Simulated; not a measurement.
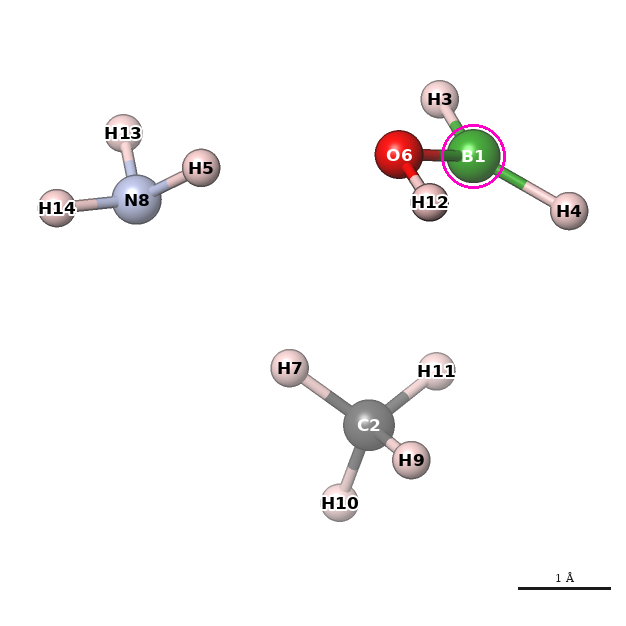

Orthographic view. Depth is shown by fading: the farther an atom, the more it takes the colour of the background. The computed structure is the end point of a PBE0-D4/def2-TZVP optimisation.

**Name the neighbours of the circled atom.**

The circled atom is B1; it is bonded to H3, H4, O6.

**Of B1 and O6, which is nearer the viewer?**

O6; the bond to B1 points away from the viewer, so it looks shorter than its 1.35 Å.

**Which atom is nearest the viewer?**

H12, 2.2 Å in front of the mean position.

**Which two atoms are farthest apart in space?**

H4 and H14, 5.57 Å.

The PBE0-D4/def2-TZVP run behind this (14 atoms in its input) needed 81 s of wall time on 3 threads of Intel Xeon at 2.3 GHz. The host was shared, so the time is rough. The program was a development build.
